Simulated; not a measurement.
**K2NaLiSe2: complex band structure**

Wanted: the relaxed cell of K2NaLiSe2, its band edges and its decay constants. It is built by putting Na for part of the Li in the KLiSe structure of space group P4/nmm, with the volume rescaled by atomic radii. The parent structure comes from the Materials Project.

Main program and level: unnamed code; PBE DFT, plane waves, PAW files, in the first sound run; inputs show where later runs differ.

The structure was built from a prototype and need not be the compound's stable phase.

## 1. Starting point

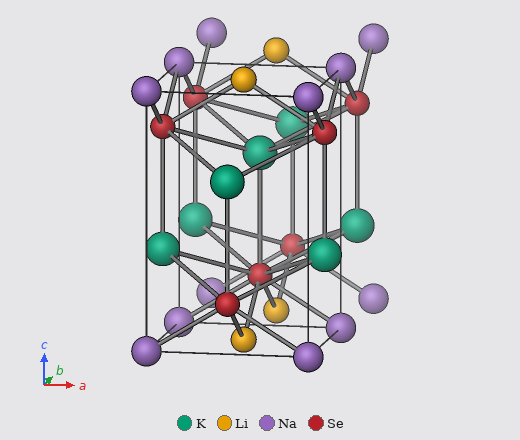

The cell as given, slightly off an axis (potassium teal, lithium orange, sodium purple, selenium red). 1×2×1 cells are drawn. Some periodic images of atoms are drawn too.

## 2. Relaxing the new crystal

The substituted atoms don't fit the parent's cell, so cell and atoms relax together. A small smearing keeps the run stable in case the gap closes on the way.

input.yaml

```yaml
crystal:
  lattice:
    - [4.6094699673, 0.0, 0.0]
    - [0.0, 4.6094699673, 0.0]
    - [0.0, 0.0, 7.3800531915]
  atoms:
    - { symbol: K, position: [0.5, 0.0, 0.66235907] }
    - { symbol: K, position: [0.0, 0.5, 0.33764093] }
    - { symbol: Li, position: [0.5, 0.5, 0.0] }
    - { symbol: Na, position: [0.0, 0.0, 0.0] }
    - { symbol: Se, position: [0.5, 0.0, 0.19201154] }
    - { symbol: Se, position: [0.0, 0.5, 0.80798846] }
kpoints:
  mp_grid: { grid: [6, 6, 4] }
scf:
  occupations: { method: gaussian, width: 0.03 }
hamiltonian:
  xc: pbe
output:
  forces: true
  stress: true
relax:
  f_tol: 0.02
  max_steps: 60
  cell: {}
```

Launch:

```console
dft run input.yaml --threads 2 --pin off --max-ram 4096MiB --backend cpu --events-out ev --progress --plain --runs-dir out
```

Numbers of over 12 decimals in the logs are rounded to 6 here.

Output:

```text
Engine: dft, aarch64-unknown-linux-gnu
Pseudopotentials: kind: paw
Pseudopotential: K, paw, valence charge 9, recommended cutoff 420 eV (normal), K.paw
Pseudopotential: Li, paw, valence charge 3, recommended cutoff 420 eV (normal), Li.paw
Pseudopotential: Na, paw, valence charge 9, recommended cutoff 420 eV (normal), Na.paw
Pseudopotential: Se, paw, valence charge 16, recommended cutoff 420 eV (normal), Se.paw
Functional definition: PBE
  parameter kappa = 0.804
  parameter beta = 0.066725
  exchange = pbe_x(kappa = kappa, mu = beta*pi^2/3)
  correlation = pbe_c(beta = beta)
Crystal: 6 atoms, lattice volume = 156.806 Å³
Basis set: ecut = 420 eV, 3089 PW (Γ), exchange–correlation on 64×64×100 points (8 copies of the dense FFT grid, shifted against one another)
Bands: 38, of which v1, the nominal top of the filled ones, is band 31 counted from 1 (30 counted from 0)
Symmetry: 8 space group operations
Space group: P-4m2 (ITA 115), of the structure as read, at distance tolerance 5.4e-5 Å
k-points: 30 of 144 (time reversal used)
Non-local potential: K, projectors of the file, l = 0: 3, l = 1: 2, l = 2: 2
Non-local potential: Li, projectors of the file, l = 0: 3, l = 1: 2, l = 2: 1
Non-local potential: Na, projectors of the file, l = 0: 3, l = 1: 2, l = 2: 1
Non-local potential: Se, projectors of the file, l = 0: 2, l = 1: 2, l = 2: 3, l = 3: 1
PAW form: soft (Blöchl's): semilocal exchange-correlation on the pseudo side does not see the compensation charge
PAW one-centre angular grid: K, 110 points (default); XC on 64 Gauss nodes
PAW one-centre angular grid: Li, 110 points (default); XC on 64 Gauss nodes
PAW one-centre angular grid: Na, 110 points (default); XC on 64 Gauss nodes
PAW one-centre angular grid: Se, 590 points (default); XC on 64 Gauss nodes
Initial density: superposition of atomic densities (neutral atoms: chi_scale 0, normalization atom), corrected by the library's trained network
Initial wavefunctions: pseudopotential atomic-orbital guess
Functional: x = pbe(κ = 0.804, μ = 0.219515), c = pbe(β = 0.066725)
SCF iter   1: F=—  HF=-15711.553237 eV  |F-HF|=—  |Δ(HF+E_count)|=         —  Δρ=4.14e-4  dr2=2.11e-4  ethr=1.77e-3  ⟨swp⟩=7.5  Hψ=4784  notcnv=0
preconditioner: auto → Resta (q_TF=auto, 2.337 Å⁻¹)  ε∞=2.5  [insulator: Δε(μ)=2.372 eV  Ē_g=12.863 eV  σ=0.030 eV  W_gap=1.00  n_scr=36 (ndim 8)  ℏωp=15.7 eV  f_vac=0.093  D(μ)=0.00/eV (n_scr^D=0)  ε∞_Penn≈2.5]
SCF iter   2: F=—  HF=-15711.551497 eV  |F-HF|=—  |Δ(HF+E_count)|=   1.74e-3  Δρ=3.13e-4  dr2=1.98e-4  ethr=3.40e-7  ⟨swp⟩=2.1  Hψ=2319  notcnv=0  defer=11
SCF iter   3: F=—  HF=-15711.551526 eV  |F-HF|=—  |Δ(HF+E_count)|=   2.93e-5  Δρ=1.21e-4  dr2=2.30e-5  ethr=3.20e-7  ⟨swp⟩=2.0  Hψ=1972  notcnv=0  defer=11
SCF iter   4: F=—  HF=-15711.551464 eV  |F-HF|=—  |Δ(HF+E_count)|=   6.21e-5  Δρ=5.68e-5  dr2=4.96e-6  ethr=3.71e-8  ⟨swp⟩=2.0  Hψ=1642  notcnv=0  defer=11
SCF iter   5: F=—  HF=-15711.551468 eV  |F-HF|=—  |Δ(HF+E_count)|=   4.37e-6  Δρ=3.28e-5  dr2=2.02e-6  ethr=8.00e-9  ⟨swp⟩=2.0  Hψ=1353  notcnv=0  defer=11
SCF iter   6: F=-15711.551468 eV  HF=-15711.551468 eV  |F-HF|=4.07e-8  |Δ(HF+E_count)|=   4.35e-7  Δρ=6.78e-6  dr2=8.06e-8  ethr=1.61e-10  ⟨swp⟩=3.0  Hψ=4508  notcnv=0
SCF 1 converged in 6 iterations: F = -15711.551468 eV  dr2 = 8.06e-8
  greatest PAW one-centre occupation: 1.000 electrons in one spin orbital (limit 2), on the Se atom at site 5 (counted from 0), in its partial waves of l = 2
relax step   1: F+E_penalty+E_count = -15711.55146777 eV  Δ(F+E_penalty+E_count) = +0.000e0 eV  max|allowed force component| = 5.959e-1 eV/Å  Δτ_max = 0.0000 Å  P = +1.835 GPa  Ω = 156.806 Å³  (6 SCF iters, dr2 threshold 1.00e-7 eV, accepted)
Crystal: 6 atoms, lattice volume = 163.106 Å³
Basis set: ecut = 420 eV, 3185 PW (Γ), exchange–correlation on 64×64×100 points (8 copies of the dense FFT grid, shifted against one another)
Initial density: handed on by an earlier stage of this run
Initial wavefunctions: those handed on with the density
iter 1 solved again at ethr=2.83e-4 eV; its pass at ethr=3.10e-3 eV (dr2=1.75e-1 eV) is discarded
SCF iter   1: F=—  HF=-15711.706561 eV  |F-HF|=—  |Δ(HF+E_count)|=         —  Δρ=1.22e-2  dr2=1.78e-1  ethr=2.83e-4  ⟨swp⟩=1.1  Hψ=5936  notcnv=0
preconditioner: auto → Resta (q_TF=auto, 2.322 Å⁻¹)  ε∞=2.5  [insulator: Δε(μ)=2.368 eV  Ē_g=12.708 eV  σ=0.030 eV  W_gap=1.00  n_scr=36 (ndim 8)  ℏωp=15.4 eV  f_vac=0.091  D(μ)=0.00/eV (n_scr^D=0)  ε∞_Penn≈2.5]
SCF iter   2: F=—  HF=-15711.656062 eV  |F-HF|=—  |Δ(HF+E_count)|=   5.05e-2  Δρ=5.17e-3  dr2=1.93e-2  ethr=2.83e-4  ⟨swp⟩=3.0  Hψ=1713  notcnv=0
SCF iter   3: F=—  HF=-15711.653283 eV  |F-HF|=—  |Δ(HF+E_count)|=   2.78e-3  Δρ=1.37e-3  dr2=1.35e-3  ethr=3.11e-5  ⟨swp⟩=2.6  Hψ=2278  notcnv=0
SCF iter   4: F=—  HF=-15711.653892 eV  |F-HF|=—  |Δ(HF+E_count)|=   6.08e-4  Δρ=2.65e-4  dr2=7.46e-5  ethr=2.18e-6  ⟨swp⟩=2.0  Hψ=2245  notcnv=0
SCF iter   5: F=—  HF=-15711.653887 eV  |F-HF|=—  |Δ(HF+E_count)|=   4.51e-6  Δρ=5.57e-5  dr2=6.87e-6  ethr=1.20e-7  ⟨swp⟩=2.0  Hψ=2040  notcnv=0
SCF iter   6: F=—  HF=-15711.653888 eV  |F-HF|=—  |Δ(HF+E_count)|=   1.19e-6  Δρ=1.97e-5  dr2=7.83e-7  ethr=1.11e-8  ⟨swp⟩=2.0  Hψ=2040  notcnv=0
SCF iter   7: F=-15711.653890 eV  HF=-15711.653889 eV  |F-HF|=2.86e-7  |Δ(HF+E_count)|=   9.37e-7  Δρ=7.88e-6  dr2=1.48e-7  ethr=9.68e-10  ⟨swp⟩=4.0  Hψ=3995  notcnv=0
SCF 2 converged in 7 iterations: F = -15711.653890 eV  dr2 = 1.48e-7
relax step   2: F+E_penalty+E_count = -15711.65388954 eV  Δ(F+E_penalty+E_count) = -1.024e-1 eV  max|allowed force component| = 1.432e-1 eV/Å  Δτ_max = 0.1528 Å  P = +0.223 GPa  Ω = 163.106 Å³  energy of the carried Pulay correction = -1.546e-4 eV  (7 SCF iters, dr2 threshold 6.00e-7 eV, accepted)
Crystal: 6 atoms, lattice volume = 164.461 Å³
Basis set: ecut = 420 eV, 3217 PW (Γ), exchange–correlation on 64×64×100 points (8 copies of the dense FFT grid, shifted against one another)
iter 1 solved again at ethr=5.43e-5 eV; its pass at ethr=3.10e-3 eV (dr2=3.37e-2 eV) is discarded
SCF iter   1: F=—  HF=-15711.677805 eV  |F-HF|=—  |Δ(HF+E_count)|=         —  Δρ=3.47e-3  dr2=3.33e-2  ethr=5.43e-5  ⟨swp⟩=1.7  Hψ=4914  notcnv=0
preconditioner: auto → Resta (q_TF=auto, 2.319 Å⁻¹)  ε∞=2.5  [insulator: Δε(μ)=2.284 eV  Ē_g=12.696 eV  σ=0.030 eV  W_gap=1.00  n_scr=36 (ndim 8)  ℏωp=15.3 eV  f_vac=0.084  D(μ)=0.00/eV (n_scr^D=0)  ε∞_Penn≈2.5]
SCF iter   2: F=—  HF=-15711.668609 eV  |F-HF|=—  |Δ(HF+E_count)|=   9.20e-3  Δρ=1.20e-3  dr2=1.21e-3  ethr=5.38e-5  ⟨swp⟩=2.8  Hψ=1825  notcnv=0
SCF iter   3: F=—  HF=-15711.668495 eV  |F-HF|=—  |Δ(HF+E_count)|=   1.14e-4  Δρ=4.54e-4  dr2=1.45e-4  ethr=1.95e-6  ⟨swp⟩=2.0  Hψ=1687  notcnv=0
SCF iter   4: F=—  HF=-15711.668438 eV  |F-HF|=—  |Δ(HF+E_count)|=   5.72e-5  Δρ=5.38e-5  dr2=3.72e-6  ethr=2.35e-7  ⟨swp⟩=2.0  Hψ=2040  notcnv=0
SCF iter   5: F=—  HF=-15711.668436 eV  |F-HF|=—  |Δ(HF+E_count)|=   1.92e-6  Δρ=2.01e-5  dr2=7.09e-7  ethr=9.68e-10  ⟨swp⟩=5.0  Hψ=4341  notcnv=0
SCF iter   6: F=-15711.668436 eV  HF=-15711.668436 eV  |F-HF|=1.61e-8  |Δ(HF+E_count)|=   1.17e-7  Δρ=5.53e-6  dr2=4.68e-8  ethr=9.68e-10  ⟨swp⟩=4.0  Hψ=3994  notcnv=0
SCF 3 converged in 6 iterations: F = -15711.668436 eV  dr2 = 4.68e-8
relax step   3: F+E_penalty+E_count = -15711.66843602 eV  Δ(F+E_penalty+E_count) = -1.455e-2 eV  max|allowed force component| = 5.353e-2 eV/Å  Δτ_max = 0.0389 Å  P = +0.096 GPa  Ω = 164.461 Å³  energy of the carried Pulay correction = -1.871e-4 eV  (6 SCF iters, dr2 threshold 6.00e-7 eV, accepted)
[...]
relax step   4: F+E_penalty+E_count = -15711.67107537 eV  Δ(F+E_penalty+E_count) = -2.639e-3 eV  max|allowed force component| = 1.548e-2 eV/Å  Δτ_max = 0.0257 Å  P = -0.003 GPa  Ω = 165.226 Å³  energy of the carried Pulay correction = -2.053e-4 eV  (5 SCF iters, dr2 threshold 1.79e-7 eV, accepted)
[...]
relax step   5: F+E_penalty+E_count = -15711.67191124 eV  Δ(F+E_penalty+E_count) = -8.359e-4 eV  max|allowed force component| = 3.083e-3 eV/Å  Δτ_max = 0.0079 Å  P = +0.010 GPa  Ω = 165.039 Å³  energy of the carried Pulay correction = -2.008e-4 eV  (6 SCF iters, dr2 threshold 3.63e-8 eV, accepted)
Basis set: ecut = 420 eV, 3217 PW (Γ), exchange–correlation on 64×64×108 points (8 copies of the dense FFT grid, shifted against one another)
Initial wavefunctions: pseudopotential atomic-orbital guess (no wavefunctions were taken with the density)
iter 1 solved again at ethr=3.22e-7 eV; its pass at ethr=3.10e-3 eV (dr2=2.00e-4 eV) is discarded
SCF iter   1: F=—  HF=-15711.656809 eV  |F-HF|=—  |Δ(HF+E_count)|=         —  Δρ=5.04e-4  dr2=2.71e-5  ethr=3.22e-7  ⟨swp⟩=2.9  Hψ=7229  notcnv=0
preconditioner: auto → Resta (q_TF=auto, 2.318 Å⁻¹)  ε∞=2.5  [insulator: Δε(μ)=2.257 eV  Ē_g=12.680 eV  σ=0.030 eV  W_gap=1.00  n_scr=36 (ndim 8)  ℏωp=15.3 eV  f_vac=0.082  D(μ)=0.00/eV (n_scr^D=0)  ε∞_Penn≈2.5]
SCF iter   2: F=—  HF=-15711.668092 eV  |F-HF|=—  |Δ(HF+E_count)|=   1.13e-2  Δρ=2.54e-4  dr2=4.73e-6  ethr=4.36e-8  ⟨swp⟩=2.0  Hψ=1662  notcnv=0
SCF iter   3: F=—  HF=-15711.670960 eV  |F-HF|=—  |Δ(HF+E_count)|=   2.87e-3  Δρ=1.35e-4  dr2=2.08e-6  ethr=7.63e-9  ⟨swp⟩=2.0  Hψ=1560  notcnv=0
SCF iter   4: F=—  HF=-15711.672049 eV  |F-HF|=—  |Δ(HF+E_count)|=   1.09e-3  Δρ=1.97e-5  dr2=1.74e-7  ethr=3.35e-9  ⟨swp⟩=2.6  Hψ=1887  notcnv=0
SCF iter   5: F=—  HF=-15711.672071 eV  |F-HF|=—  |Δ(HF+E_count)|=   2.18e-5  Δρ=3.61e-6  dr2=1.86e-8  ethr=2.81e-10  ⟨swp⟩=2.0  Hψ=2040  notcnv=0
SCF iter   6: F=—  HF=-15711.672072 eV  |F-HF|=—  |Δ(HF+E_count)|=   3.99e-7  Δρ=1.12e-6  dr2=5.12e-9  ethr=3.01e-11  ⟨swp⟩=2.0  Hψ=1559  notcnv=0
SCF iter   7: F=—  HF=-15711.672072 eV  |F-HF|=—  |Δ(HF+E_count)|=   8.62e-9  Δρ=4.77e-7  dr2=1.35e-9  ethr=8.26e-12  ⟨swp⟩=2.0  Hψ=1554  notcnv=0
SCF iter   8: F=—  HF=-15711.672072 eV  |F-HF|=—  |Δ(HF+E_count)|=  9.08e-10  Δρ=1.26e-7  dr2=6.96e-11  ethr=2.18e-12  ⟨swp⟩=2.0  Hψ=1555  notcnv=0
SCF iter   9: F=-15711.672072 eV  HF=-15711.672072 eV  |F-HF|=5.46e-12  |Δ(HF+E_count)|=  3.09e-11  Δρ=9.76e-9  dr2=1.91e-13  ethr=1.00e-12  ⟨swp⟩=4.0  Hψ=3294  notcnv=0
SCF 6 converged in 9 iterations: F = -15711.672072 eV  dr2 = 1.91e-13
relax step   6: F+E_penalty+E_count = -15711.67207164 eV  Δ(F+E_penalty+E_count) = -1.604e-4 eV  max|allowed force component| = 3.090e-3 eV/Å  Δτ_max = 0.0000 Å  P = +0.008 GPa  Ω = 165.039 Å³  stress off target by 4.14e-2 GPa  SCF on the basis re-selected at this cell (its energy is not comparable with the rows above)  (9 SCF iters)
basis re-selected at this cell: Δ(F+E_penalty+E_count) = -1.604e-4 eV, ΔP = -0.001 GPa vs the last step (what re-selecting the basis moved, of the pressure what is left beyond the Pulay correction that the steps carried, after the strain that the cell walked since its last selection, with what the two solves' SCF thresholds leave and, on support functions, any second-order correction that the steps lacked; it is no measure of the basis error at this ecutwfc). The dense FFT grid was sized anew with the basis: this SCF ran on 32×32×54 points, the steps before it on 32×32×50, so part of this shift can come from that change (see relax.cell in the input reference). [rest of the remark cut]
SCF converged after 9 iterations
Free energy (F): -15711.672072 eV
Harris-Foulkes:  -15711.672072 eV  (|F-HF|=5.46e-12)
Internal energy: -15711.672072 eV  (E = F + TS)
E sigma→0 (E₀):  -15711.672072 eV
Fermi energy:    4.798443 eV
--- Per-component energies (eV) ---
  E_band       = -1329.839113
  E_kinetic    = 889.861016
  E_local      = -8346.369308  (includes V_loc(G=0)·N_el)
  E_nonlocal   = -1084.752479
  E_hartree    = 3738.040830
  E_xc         = -530.693135
  E_vxc        = -593.028273  (∫ρ·V_xc dr)
  E_paw        = -5670.156990  (= ΣΔE_a)
  E_vpaw       = 328.369393  (= ΣTr[D̂ρ^β])
  E_aug_tail   = -0.001143  (compensation charges beyond the density's cutoff)
  E_ewald      = -4707.600863
  E_smearing   = -0.000000  (= −TS)
  E_closure    = -0.000000  (closes the sum)
  Σ components = -15711.672072   (vs F -15711.672072, Δ=0.00e0)
--- Forces (eV/Å), atoms counted from 1 ---
  atom   1  K      0.00000000    -0.00000000     0.00308962
  atom   2  K      0.00000000     0.00000000    -0.00308962
  atom   3  Li    -0.00000000    -0.00000000     0.00000000
  atom   4  Na     0.00000000     0.00000000    -0.00000000
  atom   5  Se    -0.00000000     0.00000000    -0.00197015
  atom   6  Se    -0.00000000    -0.00000000     0.00197015
  max |Σ_I F_I| component: 1.78e-17 eV/Å
--- Stress (GPa, compression-positive) ---
       -0.008497       0.000000       0.000000
        0.000000      -0.008497       0.000000
        0.000000       0.000000       0.041426
  P = ⅓ Tr σ = 0.0081 GPa (0.081 kbar)
--- Relaxed structure (5 steps of the walk, 5 accepted, 1 SCFs on fresh bases) ---
  F+E_penalty+E_count = -15711.67207164 eV   max|allowed force component| = 3.090e-3 eV/Å   (the final SCF, on the basis selected at the relaxed cell)
  cell:  # Å, volume = 165.0394 Å³
    - [4.675254, 0, 0]
    - [0, 4.675254, 0.0]
    - [0, 0.0, 7.550526]
  atoms:
    - { symbol: K, position: [0.5, 0, 0.654158] }
    - { symbol: K, position: [0, 0.5, 0.345842] }
    - { symbol: Li, position: [0.5, 0.5, 1.5670379160001903e-19] }
    - { symbol: Na, position: [0, 0, 1.5670379160001903e-19] }
    - { symbol: Se, position: [0.5, 0, 0.208814] }
    - { symbol: Se, position: [0, 0.5, 0.791186] }
```

It took 35 s on 2 threads of Arm Neoverse V2, shared host; peak memory 0.47 GiB; 70 s of CPU time.

Step by step:

| step | energy less that of the first step (eV) | largest force component (eV/Å) | pressure (GPa) | volume (Å³) |
| --- | --- | --- | --- | --- |
| 1 | 0.0000 | 0.5959 | 1.84 | 156.81 |
| 2 | -0.1024 | 0.1432 | 0.22 | 163.11 |
| 3 | -0.1170 | 0.0535 | 0.10 | 164.46 |
| 4 | -0.1196 | 0.0155 | 0.00 | 165.23 |
| 5 | -0.1204 | 0.0031 | 0.01 | 165.04 |
| 6* | -0.1206 | 0.0031 | 0.01 | 165.04 |

Relaxation steps marked * repeat the geometry before them on a plane-wave basis chosen anew for their cell, so energy and pressure can jump there.

Forces are held to the 8 operations that the run works with; a distortion that breaks them can't arise in this run.

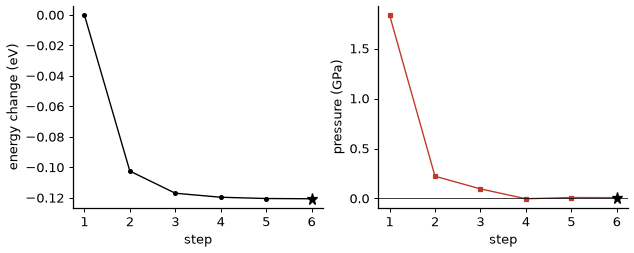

Energy and pressure along the relaxation. Stars mark steps on a basis chosen anew.

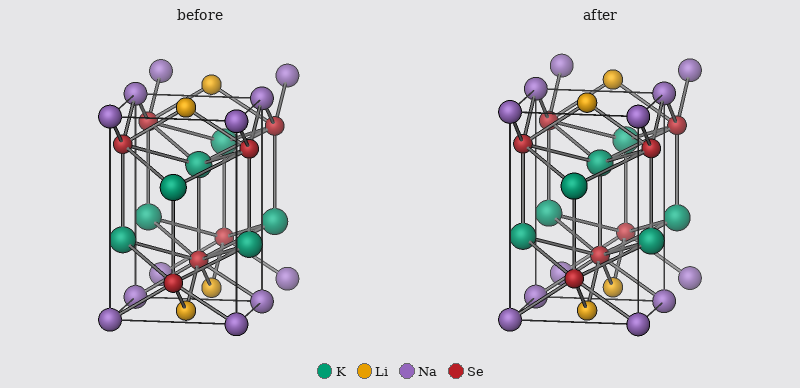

The structure before and after the relaxation, drawn at the same scale.

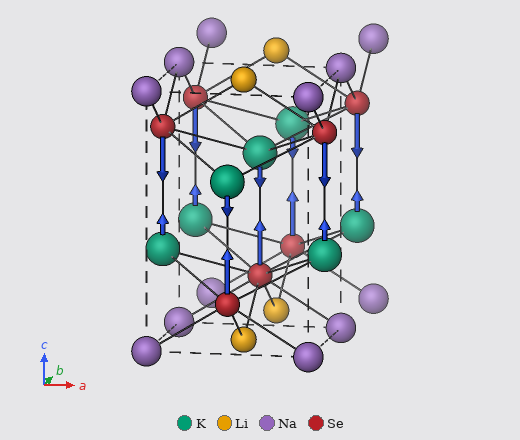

Displacements in the relaxation, exaggerated, measured against the changing cell; the longest in the cell stands for 0.13 Å. 1×2×1 cells are drawn. Some periodic images of atoms are drawn too.

| conventional cell, symmetrised | before | after | change |
| --- | --- | --- | --- |
| a (Å) | 4.609 | 4.675 | +1.4 % |
| b (Å) | 4.609 | 4.675 | +1.4 % |
| c (Å) | 7.380 | 7.551 | +2.3 % |
| volume (Å³/atom) | 26.13 | 27.51 | +5.3 % |

The atoms that moved most (Å, as changes of fractional coordinates times the final cell):

| atom | dx | dy | dz | length |
| --- | --- | --- | --- | --- |
| Se5 | 0.000 | 0.000 | 0.127 | 0.127 |
| Se6 | 0.000 | 0.000 | -0.127 | 0.127 |
| K2 | 0.000 | 0.000 | 0.062 | 0.062 |
| K1 | 0.000 | 0.000 | -0.062 | 0.062 |

The relaxed structure:

```cif
data_structure
_symmetry_space_group_name_H-M 'P 1'
_symmetry_Int_Tables_number 1
_cell_length_a 4.6753
_cell_length_b 4.6753
_cell_length_c 7.5505
_cell_angle_alpha 90.000
_cell_angle_beta 90.000
_cell_angle_gamma 90.000
_cell_volume 165.04
loop_
_atom_site_label
_atom_site_type_symbol
_atom_site_fract_x
_atom_site_fract_y
_atom_site_fract_z
_atom_site_occupancy
K1 K 0.50000 0.00000 0.65416 1
K2 K 0.00000 0.50000 0.34584 1
Li3 Li 0.50000 0.50000 0.00000 1
Na4 Na 0.00000 0.00000 0.00000 1
Se5 Se 0.50000 0.00000 0.20881 1
Se6 Se 0.00000 0.50000 0.79119 1
```

This step gave:

```yaml
free_energy: -15711.6721 eV
fermi_energy: 4.798 eV
pressure: 0.008144 GPa
```

The largest force component on a free atom ends at 0.0031 eV/Å.

[end of part 1 of 3]

[Logs are printed without paths, hosts, clocks, repeated set-up lines and the standing remarks that a program may print on its own settings, such as how far it seeks lower states.]

[Hosts, paths, dates, database ids (printed as entryN), source tags and the programs' standing remarks are cut or masked in the printed files.]
